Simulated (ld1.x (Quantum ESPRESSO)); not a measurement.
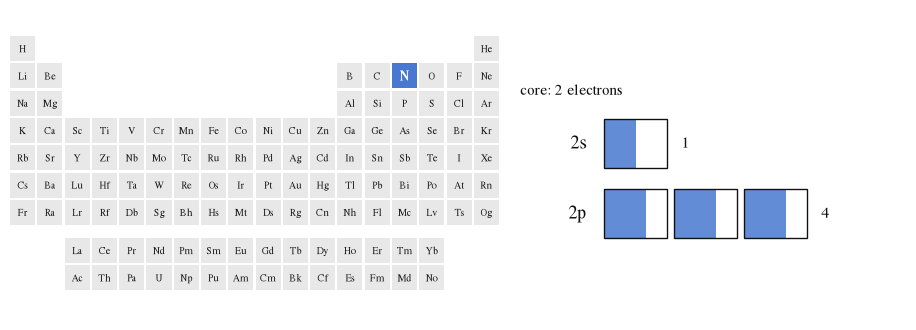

Figure 1. Left, the place of nitrogen in the periodic table; right, the valence shells of the reference configuration: a box for each of the 2l + 1 orbitals, shaded by the share of the shell that is filled, with the electron count at the right.

Pseudopotential generation for N

System: nitrogen (N, Z = 7), core [He], reference valence 2s1 2p4, valence charge 5.
Method: PAW potential, Wu–Cohen, non-relativistic, made with ld1.x (Quantum ESPRESSO) 7.5.

### Input file
```
 &input
   title='N', zed=7., rel=0, dft='WC', iswitch=3,
   config='[He] 2s1 2p4 3d-2',
   nld=3, rlderiv=2.70, eminld=-3.0, emaxld=5.0, deld=0.02
 /
 &inputp
   pseudotype=3, lpaw=.true., tm=.true., lloc=-1, rcloc=0.90,
   nlcc=.true., new_core_ps=.true.,
   which_augfun='BESSEL', rmatch_augfun=0.80,
   file_pseudopw='N.UPF', file_wfcaegen='ae.wfc', file_wfcncgen='nc.wfc', file_beta='beta', file_chi='chi', file_wfcusgen='us.wfc'
 /
6
2S  1  0   1.00   0.00  0.70  0.85  0.0
2S  1  0   0.00   4.00  0.70  0.85  0.0
2P  2  1   4.00   0.00  1.90  2.50  0.0
2P  2  1   0.00   1.10  1.90  2.50  0.0
3D  3  2  -2.00  -0.05  1.65  2.00  0.0
3D  3  2  -2.00   2.65  1.65  2.00  0.0
 &test
   configts(1)='2s1 2p4'
 /
```

### Input of the test run
```
 &input
   title='N', zed=7., rel=0, dft='WC', iswitch=2,
   config='[He] 2s1 2p4 3d-2'
 /
 &test
   file_pseudo='N.UPF', nconf=8,
   configts(1)='2s1 2p4',
   configts(2)='2s2 2p3',
   configts(3)='2s2 2p2',
   configts(4)='2s2 2p1',
   configts(5)='2s2 2p3.3',
   configts(6)='2s1 2p0',
   configts(7)='2s2 2p2.5',
   configts(8)='2s2 2p0'
 /
```

Hardware: 1 CPU thread, shared host.

Launched with:
```bash
ld1.x < N.in > N.out
```

### Log
```
     Program LD1 v.7.5
     --------------------------- All-electron run ----------------------------

     N

     atomic number is  7.00
     dft =WC   lsd =0 sic =0 latt =0  beta=0.20 tr2=1.0E-14
     Exchange-correlation= WC
                           (   1   4  11   4   0   0   0)
     mesh =1085 r(mesh) =  99.89202 a.u. xmin = -7.00 dx = 0.01250
     1 Ry =  13.60569312 eV

     n l     nl                  e(Ry)          e(Ha)          e(eV)
     1 0     1S 1( 2.00)       -28.2606       -14.1303      -384.5055
     2 0     2S 1( 1.00)        -1.3884        -0.6942       -18.8896
     2 1     2P 1( 4.00)        -0.5496        -0.2748        -7.4776

     final scf error:  9.1E-15 reached in  26 iterations

     Etot =    -107.782943 Ry,     -53.891472 Ha,   -1466.461650 eV

     Ekin =     107.447163 Ry,      53.723582 Ha,    1461.893133 eV
     Encl =    -253.889917 Ry,    -126.944958 Ha,   -3454.348295 eV
     Eh   =      51.434444 Ry,      25.717222 Ha,     699.801256 eV
     Exc  =     -12.774634 Ry,      -6.387317 Ha,    -173.807745 eV

     normalization and overlap integrals

     s(1S/1S) =  1.000000  <r> =   0.2301  <r2> =    0.0717  r(max) =   0.1483
     s(2S/2S) =  1.000000  <r> =   1.3201  <r2> =    2.1143  r(max) =   1.0167
     s(2P/2P) =  1.000000  <r> =   1.4671  <r2> =    2.8375  r(max) =   0.9671

     ------------------------ End of All-electron run ------------------------

     --------------------- Generating PAW atomic setup --------------------

      Generating local potential from pseudized AE potential:
      Matching radius rcloc =   0.9000

      Local pseudo, rcloc= 0.909 Estimated cut-off energy=    29.01 Ry

      Computing core charge for nlcc:

       r > 0.40 : true rho core
      Core charge pseudized with two Bessel functions
      Integrated core pseudo-charge :   1.33
      Wfc-us  2S rcutus= 0.843  Estimated cut-off energy=    59.86 Ry
      Wfc-us  2S rcutus= 0.843  Estimated cut-off energy=    68.75 Ry
      Wfc-us  2P rcutus= 2.470  Estimated cut-off energy=    13.34 Ry
      Wfc-us  2P rcutus= 2.470  Estimated cut-off energy=    27.29 Ry
      Wfc-us  3D rcutus= 2.022  Estimated cut-off energy=    24.78 Ry
      Wfc-us  3D rcutus= 2.022  Estimated cut-off energy=    28.39 Ry

     Required augmentation: BESSEL   radius:    0.800000
     Suggested rho cutoff for augmentation: 154.44 Ry

     Estimated PAW energy =  -26.526117 Ryd

     The PAW screened D coefficients
     1.16806     1.48651     0.00000     0.00000     0.00000     0.00000
     1.48651     1.88395     0.00000     0.00000     0.00000     0.00000
     0.00000     0.00000    -0.49232     0.14294     0.00000     0.00000
     0.00000     0.00000     0.14294    -1.17648     0.00000     0.00000
     0.00000     0.00000     0.00000     0.00000    -0.00156    -0.00480
     0.00000     0.00000     0.00000     0.00000    -0.00480     0.01531

     The PAW descreened D coefficients (US)
     1.57250     1.73347     0.00000     0.00000     0.00000     0.00000
     1.73347     2.01972     0.00000     0.00000     0.00000     0.00000
     0.00000     0.00000     6.38227    -1.54150     0.00000     0.00000
     0.00000     0.00000    -1.54150    -9.43963     0.00000     0.00000
     0.00000     0.00000     0.00000     0.00000    -0.01231     0.04572
     0.00000     0.00000     0.00000     0.00000     0.04572     0.18491

     ------------------- End of pseudopotential generation -------------------

     --------------------------- All-electron run ----------------------------

     N

     atomic number is  7.00
     dft = SLA  PW   WCX  PBC   lsd =0 sic =0 latt =0  beta=0.20 tr2=1.0E-14
     Exchange-correlation=  SLA  PW   WCX  PBC
                           (   1   4  11   4   0   0   0)
     mesh =1085 r(mesh) =  99.89202 a.u. xmin = -7.00 dx = 0.01250
     1 Ry =  13.60569312 eV

     n l     nl                  e(Ry)          e(Ha)          e(eV)
     1 0     1S 1( 2.00)       -28.2606       -14.1303      -384.5055
     2 0     2S 1( 1.00)        -1.3884        -0.6942       -18.8896
     2 1     2P 1( 4.00)        -0.5496        -0.2748        -7.4776

     final scf error:  9.1E-15 reached in  26 iterations

     Etot =    -107.782943 Ry,     -53.891472 Ha,   -1466.461650 eV

     Ekin =     107.447163 Ry,      53.723582 Ha,    1461.893133 eV
     Encl =    -253.889917 Ry,    -126.944958 Ha,   -3454.348295 eV
     Eh   =      51.434444 Ry,      25.717222 Ha,     699.801256 eV
     Exc  =     -12.774634 Ry,      -6.387317 Ha,    -173.807745 eV

     normalization and overlap integrals

     s(1S/1S) =  1.000000  <r> =   0.2301  <r2> =    0.0717  r(max) =   0.1483
     s(2S/2S) =  1.000000  <r> =   1.3201  <r2> =    2.1143  r(max) =   1.0167
     s(2P/2P) =  1.000000  <r> =   1.4671  <r2> =    2.8375  r(max) =   0.9671

     ------------------------ End of All-electron run ------------------------

     Computing logarithmic derivative in   2.71247
     Computing logarithmic derivative in   2.71247
     Computing the partial wave expansion
     R is outside the sphere for l=    0 j= 0.00
     R is outside the sphere for l=    0 j= 0.00
     R is outside the sphere for l=    1 j= 0.00
     R is outside the sphere for l=    1 j= 0.00
     R is outside the sphere for l=    2 j= 0.00
     R is outside the sphere for l=    2 j= 0.00

     ---------------------- Testing the pseudopotential ----------------------

     N

     atomic number is  7.00   valence charge is  5.00
     dft = SLA  PW   WCX  PBC   lsd =0 sic =0 latt =0  beta=0.20 tr2=1.0E-14
     mesh =1085 r(mesh) =  99.89202 xmin = -7.00 dx = 0.01250

     n l     nl             e AE (Ry)        e PS (Ry)    De AE-PS (Ry)
     1 0     2S   1( 1.00)       -1.38836       -1.38836        0.00000
     2 1     2P   1( 4.00)       -0.54959       -0.54959       -0.00000

     eps = 9.1E-15  iter =  6

     Etot =    -107.782943 Ry,     -53.891472 Ha,   -1466.461650 eV
     Etotps =   -26.526112 Ry,     -13.263056 Ha,    -360.906136 eV

     Ekin =      19.537163 Ry,       9.768581 Ha,     265.816638 eV
     Encl =     -49.456561 Ry,     -24.728281 Ha,    -672.890798 eV
     Ehrt =      16.167916 Ry,       8.083958 Ha,     219.975698 eV
     Ecxc =     -12.774628 Ry,      -6.387314 Ha,    -173.807675 eV
     (Ecc =      -3.736668 Ry,      -1.868334 Ha,     -50.839964 eV)

     ---------------------- End of pseudopotential test ----------------------
```

### Output of the test run (extracts)
```
     ---------------------- Testing the pseudopotential ----------------------

     N

     atomic number is  7.00   valence charge is  5.00
     dft =SLA  PW   WCX  PBC   lsd =0 sic =0 latt =0  beta=0.20 tr2=1.0E-14
     mesh =1085 r(mesh) =  99.89202 xmin = -7.00 dx = 0.01250

     n l     nl             e AE (Ry)        e PS (Ry)    De AE-PS (Ry)
     1 0     2S   1( 1.00)       -1.38836       -1.38836        0.00000
     2 1     2P   1( 4.00)       -0.54959       -0.54959       -0.00000

     eps = 9.6E-15  iter =  6

     Etot =    -107.782943 Ry,     -53.891472 Ha,   -1466.461647 eV
     Etotps =   -26.526112 Ry,     -13.263056 Ha,    -360.906136 eV

     Ekin =      19.537162 Ry,       9.768581 Ha,     265.816636 eV
     Encl =     -49.456561 Ry,     -24.728281 Ha,    -672.890796 eV
     Ehrt =      16.167916 Ry,       8.083958 Ha,     219.975698 eV
     Ecxc =     -12.774628 Ry,      -6.387314 Ha,    -173.807674 eV
     (Ecc =      -3.736668 Ry,      -1.868334 Ha,     -50.839964 eV)

     ---------------------- End of pseudopotential test ----------------------

     ---------------------- Testing the pseudopotential ----------------------

     N

     atomic number is  7.00   valence charge is  5.00
     dft =SLA  PW   WCX  PBC   lsd =0 sic =0 latt =0  beta=0.20 tr2=1.0E-14
     mesh =1085 r(mesh) =  99.89202 xmin = -7.00 dx = 0.01250

     n l     nl             e AE (Ry)        e PS (Ry)    De AE-PS (Ry)
     1 0     2S   1( 2.00)       -1.35587       -0.60594       -0.74993  !
     2 1     2P   1( 3.00)       -0.51887       -0.57219        0.05332  !

     eps = 5.2E-17  iter = 54

     Etot =    -108.620845 Ry,     -54.310422 Ha,   -1477.861880 eV
     Etotps =   -10.912266 Ry,      -5.456133 Ha,    -148.468939 eV
     dEtot_ae =      -0.837902 Ry
     dEtot_ps =      15.613846 Ry,   Delta E=     -16.451748 Ry

     Ekin =      -2.928450 Ry,      -1.464225 Ha,     -39.843585 eV
     Encl =       0.000000 Ry,       0.000000 Ha,       0.000000 eV
     Ehrt =       0.000000 Ry,       0.000000 Ha,       0.000000 eV
     Ecxc =      -7.983816 Ry,      -3.991908 Ha,    -108.625354 eV
     (Ecc =      -3.736668 Ry,      -1.868334 Ha,     -50.839964 eV)

     ---------------------- End of pseudopotential test ----------------------

     ---------------------- Testing the pseudopotential ----------------------

     N

     atomic number is  7.00   valence charge is  5.00
     dft =SLA  PW   WCX  PBC   lsd =0 sic =0 latt =0  beta=0.20 tr2=1.0E-14
     mesh =1085 r(mesh) =  99.89202 xmin = -7.00 dx = 0.01250

     n l     nl             e AE (Ry)        e PS (Ry)    De AE-PS (Ry)
     1 0     2S   1( 2.00)       -2.37625       -2.41827        0.04202  !
     2 1     2P   1( 2.00)       -1.51879       -1.43680       -0.08200  !

     eps = 3.6E-15  iter = 49

     Etot =    -107.623716 Ry,     -53.811858 Ha,   -1464.295247 eV
     Etotps =   -26.675168 Ry,     -13.337584 Ha,    -362.934150 eV
     dEtot_ae =       0.159227 Ry
     dEtot_ps =      -0.149056 Ry,   Delta E=       0.308284 Ry

     Ekin =      19.874990 Ry,       9.937495 Ha,     270.413010 eV
     Encl =     -46.350694 Ry,     -23.175347 Ha,    -630.633317 eV
     Ehrt =      12.033642 Ry,       6.016821 Ha,     163.726043 eV
     Ecxc =     -12.233106 Ry,      -6.116553 Ha,    -166.439885 eV
     (Ecc =      -3.736668 Ry,      -1.868334 Ha,     -50.839964 eV)

     ---------------------- End of pseudopotential test ----------------------

     ---------------------- Testing the pseudopotential ----------------------

     N

     atomic number is  7.00   valence charge is  5.00
     dft =SLA  PW   WCX  PBC   lsd =0 sic =0 latt =0  beta=0.20 tr2=1.0E-14
     mesh =1085 r(mesh) =  99.89202 xmin = -7.00 dx = 0.01250

     n l     nl             e AE (Ry)        e PS (Ry)    De AE-PS (Ry)
     1 0     2S   1( 2.00)       -3.60260       -3.73234        0.12973  !
     2 1     2P   1( 1.00)       -2.75371       -2.78670        0.03299  !

     eps = 9.2E-15  iter = 31

     Etot =    -105.505262 Ry,     -52.752631 Ha,   -1435.472216 eV
     Etotps =   -24.571581 Ry,     -12.285791 Ha,    -334.313391 eV
     dEtot_ae =       2.277681 Ry
     dEtot_ps =       1.954531 Ry,   Delta E=       0.323150 Ry

     Ekin =      17.331100 Ry,       8.665550 Ha,     235.801629 eV
     Encl =     -37.783743 Ry,     -18.891872 Ha,    -514.074017 eV
     Ehrt =       7.083925 Ry,       3.541963 Ha,      96.381710 eV
     Ecxc =     -11.202863 Ry,      -5.601431 Ha,    -152.422714 eV
     (Ecc =      -3.736668 Ry,      -1.868334 Ha,     -50.839964 eV)

     ---------------------- End of pseudopotential test ----------------------

     ---------------------- Testing the pseudopotential ----------------------

     N

     atomic number is  7.00   valence charge is  5.00
     dft =SLA  PW   WCX  PBC   lsd =0 sic =0 latt =0  beta=0.20 tr2=1.0E-14
     mesh =1085 r(mesh) =  99.89202 xmin = -7.00 dx = 0.01250

     n l     nl             e AE (Ry)        e PS (Ry)    De AE-PS (Ry)
     1 0     2S   1( 2.00)       -1.10108       -1.00902       -0.09206  !
     2 1     2P   1( 3.30)       -0.27443       -0.17256       -0.10187  !

     eps = 5.9E-15  iter = 60

     Etot =    -108.739096 Ry,     -54.369548 Ha,   -1479.470765 eV
     Etotps =   -10.571295 Ry,      -5.285647 Ha,    -143.829793 eV
     dEtot_ae =      -0.956153 Ry
     dEtot_ps =      15.954817 Ry,   Delta E=     -16.910969 Ry

     Ekin =      -2.587479 Ry,      -1.293739 Ha,     -35.204439 eV
     Encl =       0.000000 Ry,       0.000000 Ha,       0.000000 eV
     Ehrt =       0.000000 Ry,       0.000000 Ha,       0.000000 eV
     Ecxc =      -7.983816 Ry,      -3.991908 Ha,    -108.625354 eV
     (Ecc =      -3.736668 Ry,      -1.868334 Ha,     -50.839964 eV)

     ---------------------- End of pseudopotential test ----------------------

     ---------------------- Testing the pseudopotential ----------------------

     N

     atomic number is  7.00   valence charge is  5.00
     dft =SLA  PW   WCX  PBC   lsd =0 sic =0 latt =0  beta=0.20 tr2=1.0E-14
     mesh =1085 r(mesh) =  99.89202 xmin = -7.00 dx = 0.01250

     n l     nl             e AE (Ry)        e PS (Ry)    De AE-PS (Ry)
     1 0     2S   1( 1.00)       -6.41570       -6.56409        0.14839  !
     2 1     2P   1( 0.00)       -5.67555       -5.61531       -0.06023  !

     eps = 6.0E-15  iter = 11

     Etot =     -96.348352 Ry,     -48.174176 Ha,   -1310.886111 eV
     Etotps =   -15.239876 Ry,      -7.619938 Ha,    -207.349074 eV
     dEtot_ae =      11.434591 Ry
     dEtot_ps =      11.286236 Ry,   Delta E=       0.148355 Ry

     Ekin =       7.949879 Ry,       3.974939 Ha,     108.163612 eV
     Encl =     -15.052809 Ry,      -7.526404 Ha,    -204.803894 eV
     Ehrt =       0.860217 Ry,       0.430108 Ha,      11.703848 eV
     Ecxc =      -8.997163 Ry,      -4.498582 Ha,    -122.412640 eV
     (Ecc =      -3.736668 Ry,      -1.868334 Ha,     -50.839964 eV)

     ---------------------- End of pseudopotential test ----------------------
```

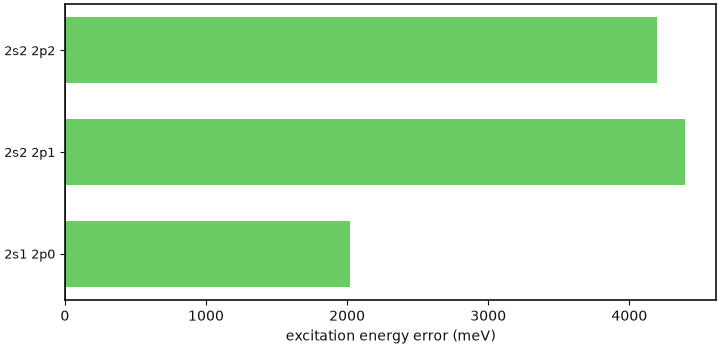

Figure 2. Errors, all-electron minus pseudo, of the energies of valence configurations relative to the unpolarised reference 2s1 2p4. Not all tests gave a result: test run stopped at test 6 of 7 (negative rho), 2 before it not solved.

- Worst configuration: 2s2 2p1 (charge +2): the error is +4397 meV on an all-electron energy of +30.99 eV relative to the reference, or 14 %.
- Errors in meV: 2s2 2p2: +4194; 2s2 2p1: +4397; 2s1 2p0: +2018.
- Configurations within 10 meV and within 50 meV: 0 and 0 of 3. The potential isn't sound: its overlap operator has a negative eigenvalue, -12. The p channel couldn't be tested for ghost states or cutoffs, since the overlap operator isn't positive definite there.

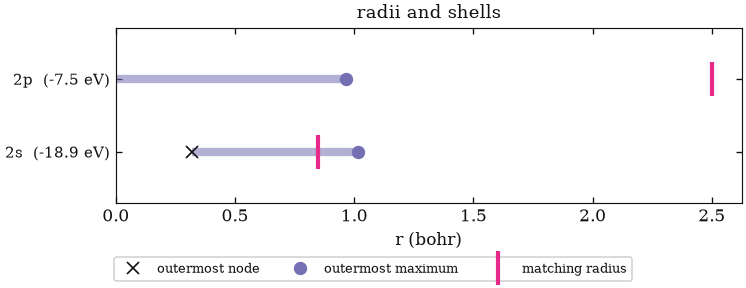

Figure 3. Outer shells of the all-electron reference atom: each bar runs from the outermost node (or the nucleus) to the outermost maximum of u(r); the tick is the radius chosen for the pseudo-wave. Shells without a tick have no pseudo-wave of their own. Levels, nodes and maxima are from ld1.x, non-relativistic.

- Radii against the shells: 2s: 0.85 bohr, between node and maximum; 2p: 2.50 bohr, outside the maximum.

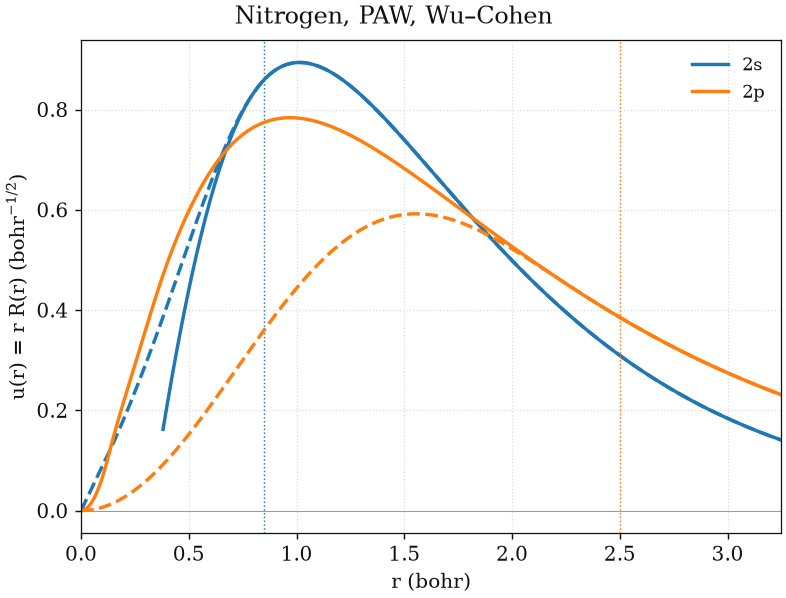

Figure 4. Pseudo-waves (dashed) against the all-electron radial functions (solid). Dotted lines mark the matching radii. The innermost oscillations of some all-electron curves aren't drawn. Pseudo-waves: 2s has no node; 2p has no node.

### Results in brief

- outcome: generated, but the overlap operator is not positive, so unusable
- configuration tests: test run stopped at test 6 of 7 (negative rho), 2 before it not solved
- lowest eigenvalue of the overlap operator S in a Bessel basis (separate test): -12 (p channel); it is negative, so in a basis up to 400 Ry S is not positive definite
- largest excitation error among the tests solved: +4397 meV (all-electron minus pseudo) for 2s2 2p1
- clearest signs, in the scattering phases, of states that the all-electron atom lacks: d near 4.0 Ry
- range over which the phases arctan(r u′/u) at the test radius agree within 0.05 rad (a looser test near the poles than one of phase shifts): s: over the whole range computed; d: up to about 3.8 Ry; p: not judged
- wall time: 2.3 s

### Remarks

The Bessel test looks below the valence levels only. The scattering phases show a d state near 4.0 Ry, 4.1 Ry above the channel's reference energy, that the all-electron atom lacks; it spoils states at that energy. An excitation error of 4397 meV in its own tests makes this a poorly transferable potential. The p channel couldn't be tested for ghost states or cutoffs, since the overlap operator isn't positive definite there.
